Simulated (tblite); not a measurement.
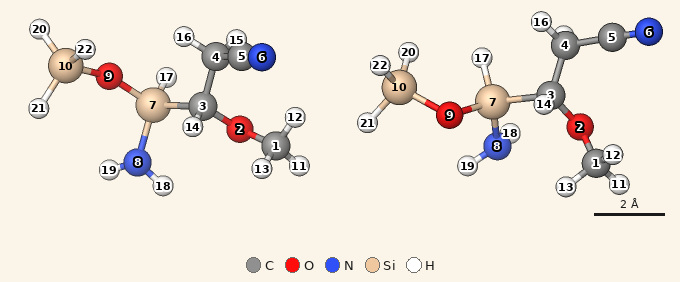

Two geometries of C4H12N2O2Si2, drawn at one scale. One is the start of a relaxation, the other its converged end. A ball-and-stick model, seen from a free direction.

The calculation used GFN2-xTB geometry optimisation, gas phase (tblite 0.8.0). 

Question: Which geometry has the lower energy?

Answer: The left one is the relaxed one. N6 moves most after the best rigid fit: 2.10 Å. Largest moves by element: N 2.10 Å, H 1.81 Å, O 1.71 Å, C 1.35 Å, Si 0.78 Å. Near-neighbour distances that change, for instance: Si7–Si10 2.787 → 3.177 Å, Si7–O9 1.711 → 1.621 Å, O9–Si10 1.704 → 1.623 Å, Si7–N8 1.783 → 1.716 Å. Among the angles between lasting bonds that change: Si7–O9–Si10 109.4° → 156.7°, N8–Si7–H17 107.4° → 119.4°, O9–Si7–H17 110.5° → 102.8°. Among other motions, groups turn about O9–Si10 by about 150°, Si7–O9 by about 150°, C3–Si7 by about 60°. After 208 geometry steps the energy has fallen by 133.1 kJ/mol. Cost: 4.2 s on 1 thread of Arm Neoverse N1, on a shared host.
